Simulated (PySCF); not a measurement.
# H8P2SSi2: core binding energies at several levels of theory, part 3 of 4

PySCF 2.14.0. Atoms count from 0.

## 7. Core holes by ΔSCF: HF, X2C

What the job is given:

```
{"job": {"kind": "xps", "xc": "HF"}, "charge": 0, "multiplicity": 1}
Si    -1.680074    -1.342192    -0.576102
S     -0.437504    -0.210350    -1.924026
Si     1.062040     0.540895    -0.569809
P      0.419187     2.268334     0.742515
P      1.709701    -1.105818     0.845827
H     -2.961573    -1.559336    -1.304452
H     -1.932379    -0.576715     0.681110
H     -1.064512    -2.656738    -0.234592
H      2.149182     1.035529    -1.464501
H     -0.761494     1.600482     1.190272
H     -0.246320     2.941243    -0.327452
H      2.843509    -0.364418     1.300931
H      2.435943    -1.813726    -0.159281
```

Level: delta-SCF UKS HF, pcX-2 on the ionised atom, pcseg-1 elsewhere, spin-free X2C.

Output:

```text
ground state, core basis on atom 0 (Si), 172 functions
  cycle   1  E = -1665.01764385  |g| = 4.01e-01
  cycle   2  E = -1665.08735370  |g| = 1.56e-01
  cycle   3  E = -1665.09693562  |g| = 4.97e-02
  cycle   4  E = -1665.09844526  |g| = 8.97e-03
  cycle   5  E = -1665.09850525  |g| = 2.66e-03
  cycle   6  E = -1665.09851074  |g| = 8.31e-04
  cycle   7  E = -1665.09851131  |g| = 1.94e-04
  E(ground) = -1665.09851131 Eh
hole in Si 1s of atom 0
  cycle   1  E = -1596.12303385  |g| = 4.32e+00
  cycle   2  E = -1597.05601975  |g| = 1.03e+00
  cycle   3  E = -1597.17675463  |g| = 1.15e-01
  cycle   4  E = -1597.18241324  |g| = 3.22e-02
  cycle   5  E = -1597.18310454  |g| = 6.58e-03
  cycle   6  E = -1597.18318109  |g| = 3.06e-03
  cycle   7  E = -1597.18320313  |g| = 1.69e-03
  cycle   8  E = -1597.18321169  |g| = 8.33e-04
  cycle   9  E = -1597.18321415  |g| = 3.77e-04
  E(ion) = -1597.18321415 Eh   <S^2> = 0.7555   hole on atom = 1.000   binding energy = 1848.069 eV
hole in Si 2p of atom 0
  cycle   1  E = -1660.83636092  |g| = 1.20e+00
  cycle   2  E = -1661.11908343  |g| = 4.27e-01
  cycle   3  E = -1661.16369500  |g| = 4.60e-02
  cycle   4  E = -1661.16512147  |g| = 1.80e-02
  cycle   5  E = -1661.16546101  |g| = 7.36e-03
  cycle   6  E = -1661.16559923  |g| = 3.96e-03
  cycle   7  E = -1661.16564801  |g| = 2.05e-03
  cycle   8  E = -1661.16566425  |g| = 8.50e-04
  cycle   9  E = -1661.16566683  |g| = 2.95e-04
  E(ion) = -1661.16566683 Eh   <S^2> = 0.7666   hole on atom = 1.002   binding energy = 107.018 eV
  2p3/2 = 106.807 eV   2p1/2 = 107.401 eV
ground state, core basis on atom 1 (S), 172 functions
  cycle   1  E = -1665.16688922  |g| = 9.79e-02
  cycle   2  E = -1665.16709170  |g| = 8.19e-03
  cycle   3  E = -1665.16710352  |g| = 2.45e-03
  cycle   4  E = -1665.16710549  |g| = 7.87e-04
  cycle   5  E = -1665.16710590  |g| = 2.51e-04
  E(ground) = -1665.16710590 Eh
hole in S 1s of atom 1
  cycle   1  E = -1572.93142796  |g| = 5.05e+00
  cycle   2  E = -1573.97086598  |g| = 1.16e+00
  cycle   3  E = -1574.12640380  |g| = 1.35e-01
  cycle   4  E = -1574.13195100  |g| = 2.30e-02
  cycle   5  E = -1574.13219943  |g| = 4.15e-03
  cycle   6  E = -1574.13222081  |g| = 1.75e-03
  cycle   7  E = -1574.13222546  |g| = 8.21e-04
  cycle   8  E = -1574.13222694  |g| = 3.00e-04
  E(ion) = -1574.13222694 Eh   <S^2> = 0.7536   hole on atom = 1.000   binding energy = 2477.185 eV
hole in S 2p of atom 1
  cycle   1  E = -1658.53653810  |g| = 1.50e+00
  cycle   2  E = -1658.90752383  |g| = 5.70e-01
  cycle   3  E = -1658.97833829  |g| = 3.11e-02
  cycle   4  E = -1658.97899099  |g| = 1.09e-02
  cycle   5  E = -1658.97909285  |g| = 4.10e-03
  cycle   6  E = -1658.97911663  |g| = 1.55e-03
  cycle   7  E = -1658.97912017  |g| = 5.41e-04
  cycle   8  E = -1658.97912075  |g| = 2.39e-04
  E(ion) = -1658.97912075 Eh   <S^2> = 0.7580   hole on atom = 1.001   binding energy = 168.384 eV
  2p3/2 = 168.003 eV   2p1/2 = 169.188 eV
ground state, core basis on atom 2 (Si), 172 functions
  cycle   1  E = -1665.09972601  |g| = 7.28e-02
  cycle   2  E = -1665.09991955  |g| = 7.84e-03
  cycle   3  E = -1665.09993328  |g| = 2.85e-03
  cycle   4  E = -1665.09993619  |g| = 7.52e-04
  cycle   5  E = -1665.09993658  |g| = 1.84e-04
  E(ground) = -1665.09993658 Eh
hole in Si 1s of atom 2
  cycle   1  E = -1596.10984100  |g| = 4.32e+00
  cycle   2  E = -1596.98590736  |g| = 1.12e+00
  cycle   3  E = -1597.17333479  |g| = 1.96e-01
  cycle   4  E = -1597.19412391  |g| = 5.48e-02
  cycle   5  E = -1597.19612274  |g| = 8.01e-03
  cycle   6  E = -1597.19625223  |g| = 3.23e-03
  cycle   7  E = -1597.19627960  |g| = 1.89e-03
  cycle   8  E = -1597.19629133  |g| = 1.15e-03
  cycle   9  E = -1597.19629766  |g| = 5.37e-04
  cycle  10  E = -1597.19629910  |g| = 2.10e-04
  E(ion) = -1597.19629910 Eh   <S^2> = 0.7572   hole on atom = 1.000   binding energy = 1847.752 eV
hole in Si 2p of atom 2
  cycle   1  E = -1660.82450920  |g| = 1.22e+00
  cycle   2  E = -1661.07693527  |g| = 5.28e-01
  cycle   3  E = -1661.17234417  |g| = 7.49e-02
  cycle   4  E = -1661.17633528  |g| = 2.30e-02
  cycle   5  E = -1661.17690171  |g| = 7.66e-03
  cycle   6  E = -1661.17706388  |g| = 3.91e-03
  cycle   7  E = -1661.17711173  |g| = 2.32e-03
  cycle   8  E = -1661.17713460  |g| = 1.08e-03
  cycle   9  E = -1661.17713978  |g| = 4.28e-04
  E(ion) = -1661.17713978 Eh   <S^2> = 0.7681   hole on atom = 1.002   binding energy = 106.745 eV
  2p3/2 = 106.538 eV   2p1/2 = 107.132 eV
ground state, core basis on atom 3 (P), 172 functions
  cycle   1  E = -1665.12614696  |g| = 8.38e-02
  cycle   2  E = -1665.12631305  |g| = 6.82e-03
  cycle   3  E = -1665.12632212  |g| = 1.68e-03
  cycle   4  E = -1665.12632330  |g| = 5.92e-04
  cycle   5  E = -1665.12632357  |g| = 1.47e-04
  E(ground) = -1665.12632357 Eh
hole in P 1s of atom 3
  cycle   1  E = -1584.95863116  |g| = 4.68e+00
  cycle   2  E = -1585.95321123  |g| = 1.08e+00
  cycle   3  E = -1586.08144579  |g| = 1.09e-01
  cycle   4  E = -1586.08512861  |g| = 2.02e-02
  cycle   5  E = -1586.08536929  |g| = 5.36e-03
  cycle   6  E = -1586.08541160  |g| = 2.72e-03
  cycle   7  E = -1586.08542724  |g| = 1.58e-03
  cycle   8  E = -1586.08543523  |g| = 7.69e-04
  cycle   9  E = -1586.08543724  |g| = 3.19e-04
  E(ion) = -1586.08543724 Eh   <S^2> = 0.7551   hole on atom = 1.000   binding energy = 2150.812 eV
hole in P 2p of atom 3
  cycle   1  E = -1659.74305466  |g| = 1.34e+00
  cycle   2  E = -1660.07721659  |g| = 4.79e-01
  cycle   3  E = -1660.12454383  |g| = 3.04e-02
  cycle   4  E = -1660.12523956  |g| = 1.20e-02
  cycle   5  E = -1660.12538872  |g| = 5.47e-03
  cycle   6  E = -1660.12544822  |g| = 2.97e-03
  cycle   7  E = -1660.12546769  |g| = 2.55e-03
  cycle   8  E = -1660.12546334  |g| = 1.23e-03
  cycle   9  E = -1660.12546636  |g| = 5.42e-04
  cycle  10  E = -1660.12546731  |g| = 1.97e-04
  E(ion) = -1660.12546731 Eh   <S^2> = 0.7605   hole on atom = 1.002   binding energy = 136.080 eV
  2p3/2 = 135.808 eV   2p1/2 = 136.660 eV
```

It took 79 s on 1 thread of Intel Xeon at 2.70GHz, shared host; peak memory 0.69 GiB.

Binding energies by hole, beside the orbital energy of the ground state; the difference holds orbital relaxation and, for a density functional, its self-interaction error:

```csv
hole,stands for,environment,ΔSCF (eV; 2p as the shell's mean),−ε (eV),⟨S²⟩
Si1s on Si0,Si0,"silicon bonded to S, 3 H",1848.07,1876.9,0.755
Si2p on Si0,Si0,"silicon bonded to S, 3 H",107.01,116.0,0.767
S1s on S1,S1,sulfur bonded to 2 Si,2477.19,2509.9,0.754
S2p on S1,S1,sulfur bonded to 2 Si,168.40,180.4,0.758
Si1s on Si2,Si2,"silicon bonded to 2 P, S, H",1847.75,1877.3,0.757
Si2p on Si2,Si2,"silicon bonded to 2 P, S, H",106.74,116.3,0.768
P1s on P3,"P3, P4","phosphorus bonded to Si, 2 H",2150.81,2181.5,0.755
P2p on P3,"P3, P4","phosphorus bonded to Si, 2 H",136.09,146.5,0.761
```

Each hole run stands for the others of its class of like atoms.

With the spin-orbit splitting: Si0 2p3/2 106.81, 2p1/2 107.40 eV; S1 2p3/2 168.00, 2p1/2 169.19 eV; Si2 2p3/2 106.54, 2p1/2 107.13 eV; P3 2p3/2 135.81, 2p1/2 136.66 eV. The table gives each 2p level as the mean over the whole 2p shell (two parts 2p3/2, one part 2p1/2), which differs a little from the single hole in the log.

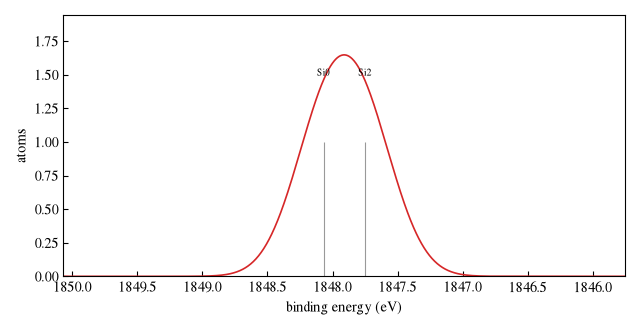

The Si1s photoelectron lines, weighted by the number of atoms. Lines are broadened to a width of 0.60 eV (Gaussian).

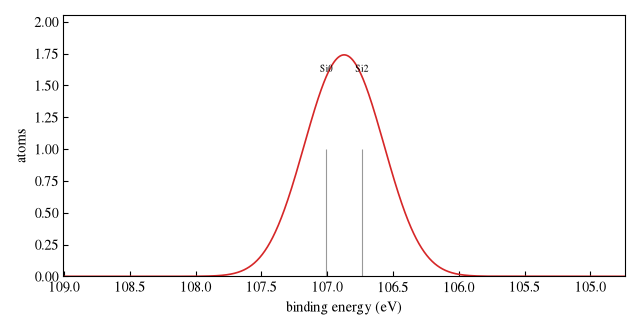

The Si2p photoelectron lines, weighted by the number of atoms. Lines are broadened to a width of 0.60 eV (Gaussian).

## 8. Core holes by ΔSCF: SCAN, X2C

Same as in step 7 but for these lines:

```diff
@@ -1,2 +1,2 @@
-{"job": {"kind": "xps", "xc": "HF"}, "charge": 0, "multiplicity": 1}
+{"job": {"kind": "xps", "basis": "pcX-1"}, "charge": 0, "multiplicity": 1}
 Si    -1.680074    -1.342192    -0.576102
```

Level: delta-SCF UKS SCAN, pcX-1 on the ionised atom, pcseg-1 elsewhere, spin-free X2C.

Output:

```text
ground state, core basis on atom 0 (Si), 152 functions
  cycle   1  E = -1668.33361969  |g| = 3.15e-01
  cycle   2  E = -1668.30780509  |g| = 4.22e-01
  cycle   3  E = -1668.36715070  |g| = 5.92e-02
  cycle   4  E = -1668.36823282  |g| = 2.68e-02
  cycle   5  E = -1668.36849577  |g| = 5.36e-03
  cycle   6  E = -1668.36850564  |g| = 2.13e-03
  cycle   7  E = -1668.36851106  |g| = 6.75e-04
  cycle   8  E = -1668.36851051  |g| = 1.59e-04
  E(ground) = -1668.44667797 Eh
hole in Si 1s of atom 0
  cycle   1  E = -1599.41119758  |g| = 4.35e+00
  cycle   2  E = -1597.58279562  |g| = 2.65e+00
  cycle   3  E = -1591.78717410  |g| = 2.40e+00
  cycle   4  E = -1600.11434708  |g| = 6.00e-01
  cycle   5  E = -1600.27434391  |g| = 5.16e-01
  cycle   6  E = -1600.45480052  |g| = 1.63e-01
  cycle   7  E = -1600.47358456  |g| = 7.10e-02
  cycle   8  E = -1600.47719499  |g| = 2.60e-02
  cycle   9  E = -1600.47771090  |g| = 8.43e-03
  cycle  10  E = -1600.47775956  |g| = 3.08e-03
  cycle  11  E = -1600.47776853  |g| = 9.79e-04
  cycle  12  E = -1600.47776877  |g| = 3.35e-04
  E(ion) = -1600.56540120 Eh   <S^2> = 0.7527   hole on atom = 1.000   binding energy = 1847.144 eV
hole in Si 2p of atom 0
  cycle   1  E = -1664.06726754  |g| = 1.23e+00
  cycle   2  E = -1662.89708189  |g| = 1.56e+00
  cycle   3  E = -1664.18918023  |g| = 4.86e-01
  cycle   4  E = -1664.38586259  |g| = 1.38e-01
  cycle   5  E = -1664.39573534  |g| = 6.90e-02
  cycle   6  E = -1664.39901273  |g| = 2.24e-02
  cycle   7  E = -1664.39935947  |g| = 6.11e-03
  cycle   8  E = -1664.39937955  |g| = 3.25e-03
  cycle   9  E = -1664.39939143  |g| = 6.58e-04
  cycle  10  E = -1664.39939146  |g| = 3.04e-04
  E(ion) = -1664.49003637 Eh   <S^2> = 0.7523   hole on atom = 1.002   binding energy = 107.666 eV
  2p3/2 = 107.413 eV   2p1/2 = 108.036 eV
ground state, core basis on atom 1 (S), 152 functions
  cycle   1  E = -1668.41679457  |g| = 2.62e-01
  cycle   2  E = -1668.41633746  |g| = 6.25e-02
  cycle   3  E = -1668.41540733  |g| = 8.51e-02
  cycle   4  E = -1668.41768160  |g| = 7.35e-03
  cycle   5  E = -1668.41769706  |g| = 3.23e-03
  cycle   6  E = -1668.41770624  |g| = 3.04e-04
  E(ground) = -1668.52217041 Eh
hole in S 1s of atom 1
  cycle   1  E = -1576.18082965  |g| = 5.08e+00
  cycle   2  E = -1576.10036566  |g| = 2.28e+00
  cycle   3  E = -1576.19609669  |g| = 1.35e+00
  cycle   4  E = -1577.35586772  |g| = 3.06e-01
  cycle   5  E = -1577.41340612  |g| = 9.37e-02
  cycle   6  E = -1577.41868332  |g| = 4.03e-02
  cycle   7  E = -1577.41970821  |g| = 7.68e-03
  cycle   8  E = -1577.41974163  |g| = 4.28e-03
  cycle   9  E = -1577.41975376  |g| = 9.60e-04
  cycle  10  E = -1577.41975314  |g| = 2.57e-04
  E(ion) = -1577.51557426 Eh   <S^2> = 0.7512   hole on atom = 1.000   binding energy = 2476.416 eV
hole in S 2p of atom 1
  cycle   1  E = -1661.73643663  |g| = 1.52e+00
  cycle   2  E = -1661.36263079  |g| = 1.41e+00
  cycle   3  E = -1662.05092732  |g| = 4.31e-01
  cycle   4  E = -1662.17815510  |g| = 1.61e-01
  cycle   5  E = -1662.19588277  |g| = 6.47e-02
  cycle   6  E = -1662.19856211  |g| = 1.49e-02
  cycle   7  E = -1662.19869471  |g| = 6.20e-03
  cycle   8  E = -1662.19872491  |g| = 8.93e-04
  cycle   9  E = -1662.19872706  |g| = 4.38e-04
  E(ion) = -1662.30984196 Eh   <S^2> = 0.7533   hole on atom = 1.001   binding energy = 169.046 eV
  2p3/2 = 168.776 eV   2p1/2 = 170.008 eV
ground state, core basis on atom 2 (Si), 152 functions
  cycle   1  E = -1668.36901500  |g| = 1.83e-01
  cycle   2  E = -1668.36835302  |g| = 6.19e-02
  cycle   3  E = -1668.36759946  |g| = 7.37e-02
  cycle   4  E = -1668.36950972  |g| = 6.95e-03
  cycle   5  E = -1668.36952308  |g| = 1.86e-03
  cycle   6  E = -1668.36952194  |g| = 1.94e-04
  E(ground) = -1668.44655087 Eh
hole in Si 1s of atom 2
  cycle   1  E = -1599.40044576  |g| = 4.35e+00
  cycle   2  E = -1598.76544776  |g| = 2.42e+00
  cycle   3  E = -1599.13571788  |g| = 1.29e+00
  cycle   4  E = -1600.35160502  |g| = 4.28e-01
  cycle   5  E = -1600.48410781  |g| = 6.60e-02
  cycle   6  E = -1600.48586806  |g| = 2.69e-02
  cycle   7  E = -1600.48632622  |g| = 1.16e-02
  cycle   8  E = -1600.48641903  |g| = 3.04e-03
  cycle   9  E = -1600.48642391  |g| = 1.66e-03
  cycle  10  E = -1600.48642827  |g| = 4.18e-04
  E(ion) = -1600.57326487 Eh   <S^2> = 0.7529   hole on atom = 1.000   binding energy = 1846.926 eV
hole in Si 2p of atom 2
  cycle   1  E = -1664.05871663  |g| = 1.24e+00
  cycle   2  E = -1663.34425155  |g| = 1.48e+00
  cycle   3  E = -1664.24730659  |g| = 4.58e-01
  cycle   4  E = -1664.39577357  |g| = 1.33e-01
  cycle   5  E = -1664.40777818  |g| = 3.02e-02
  cycle   6  E = -1664.40832735  |g| = 1.36e-02
  cycle   7  E = -1664.40845470  |g| = 4.36e-03
  cycle   8  E = -1664.40846821  |g| = 1.51e-03
  cycle   9  E = -1664.40847218  |g| = 3.31e-04
  E(ion) = -1664.49776647 Eh   <S^2> = 0.7525   hole on atom = 1.002   binding energy = 107.452 eV
  2p3/2 = 107.215 eV   2p1/2 = 107.836 eV
ground state, core basis on atom 3 (P), 152 functions
  cycle   1  E = -1668.38681794  |g| = 2.15e-01
  cycle   2  E = -1668.38595970  |g| = 6.71e-02
  cycle   3  E = -1668.38495204  |g| = 8.69e-02
  cycle   4  E = -1668.38766823  |g| = 5.92e-03
  cycle   5  E = -1668.38767601  |g| = 3.22e-03
  cycle   6  E = -1668.38768087  |g| = 4.49e-04
  E(ground) = -1668.47647505 Eh
hole in P 1s of atom 3
  cycle   1  E = -1588.22202473  |g| = 4.71e+00
  cycle   2  E = -1586.19249864  |g| = 2.61e+00
  cycle   3  E = -1578.04111823  |g| = 2.47e+00
  cycle   4  E = -1589.28173028  |g| = 3.47e-01
  cycle   5  E = -1589.33007525  |g| = 2.72e-01
  cycle   6  E = -1589.37566476  |g| = 7.90e-02
  cycle   7  E = -1589.37912945  |g| = 3.84e-02
  cycle   8  E = -1589.38018863  |g| = 6.88e-03
  cycle   9  E = -1589.38021893  |g| = 3.04e-03
  cycle  10  E = -1589.38022305  |g| = 9.80e-04
  cycle  11  E = -1589.38022320  |g| = 3.38e-04
  E(ion) = -1589.47073241 Eh   <S^2> = 0.7520   hole on atom = 1.000   binding energy = 2149.856 eV
hole in P 2p of atom 3
  cycle   1  E = -1662.95649184  |g| = 1.38e+00
  cycle   2  E = -1661.10930327  |g| = 1.74e+00
  cycle   3  E = -1662.91754297  |g| = 7.05e-01
  cycle   4  E = -1663.34087728  |g| = 1.34e-01
  cycle   5  E = -1663.34523042  |g| = 1.08e-01
  cycle   6  E = -1663.35331423  |g| = 3.13e-02
  cycle   7  E = -1663.35398484  |g| = 1.02e-02
  cycle   8  E = -1663.35406352  |g| = 2.74e-03
  cycle   9  E = -1663.35406828  |g| = 9.88e-04
  cycle  10  E = -1663.35407072  |g| = 4.51e-04
  E(ion) = -1663.45428371 Eh   <S^2> = 0.7534   hole on atom = 1.002   binding energy = 136.661 eV
  2p3/2 = 136.433 eV   2p1/2 = 137.320 eV
```

Wall time 76 s (1 thread of Intel Xeon at 2.70GHz, shared host); peak memory 0.52 GiB.

The holes in one table. −ε is the ground-state orbital energy:

```csv
hole,stands for,environment,ΔSCF (eV; 2p as the shell's mean),−ε (eV),⟨S²⟩
Si1s on Si0,Si0,"silicon bonded to S, 3 H",1847.14,1794.2,0.753
Si2p on Si0,Si0,"silicon bonded to S, 3 H",107.62,97.1,0.752
S1s on S1,S1,sulfur bonded to 2 Si,2476.42,2414.9,0.751
S2p on S1,S1,sulfur bonded to 2 Si,169.19,158.1,0.753
Si1s on Si2,Si2,"silicon bonded to 2 P, S, H",1846.93,1794.5,0.753
Si2p on Si2,Si2,"silicon bonded to 2 P, S, H",107.42,97.3,0.752
P1s on P3,"P3, P4","phosphorus bonded to Si, 2 H",2149.86,2092.9,0.752
P2p on P3,"P3, P4","phosphorus bonded to Si, 2 H",136.73,126.0,0.753
```

Each hole run stands for the others of its class of like atoms.

With the spin-orbit splitting: Si0 2p3/2 107.41, 2p1/2 108.04 eV; S1 2p3/2 168.78, 2p1/2 170.01 eV; Si2 2p3/2 107.22, 2p1/2 107.84 eV; P3 2p3/2 136.43, 2p1/2 137.32 eV. The table gives each 2p level as the mean over the whole 2p shell (two parts 2p3/2, one part 2p1/2), which differs a little from the single hole in the log.

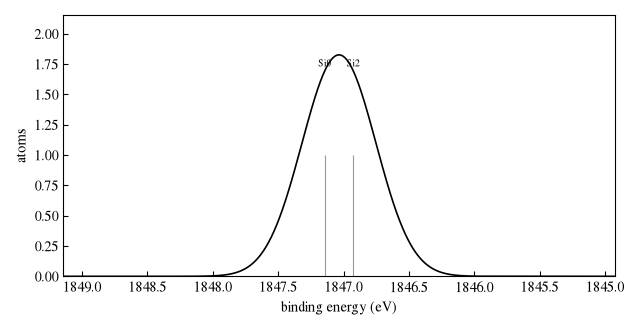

The Si1s photoelectron lines, weighted by the number of atoms. Lines are broadened to a width of 0.60 eV (Gaussian).

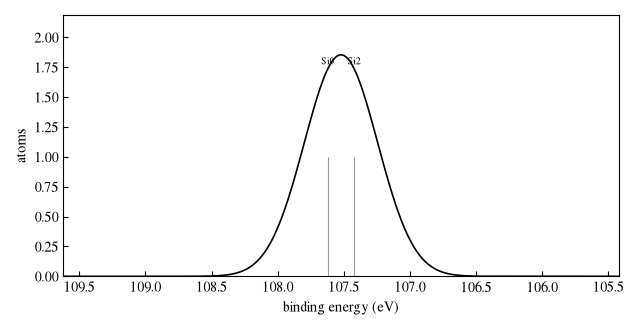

The Si2p photoelectron lines, weighted by the number of atoms. Lines are broadened to a width of 0.60 eV (Gaussian).

[end of part 3 of 4]
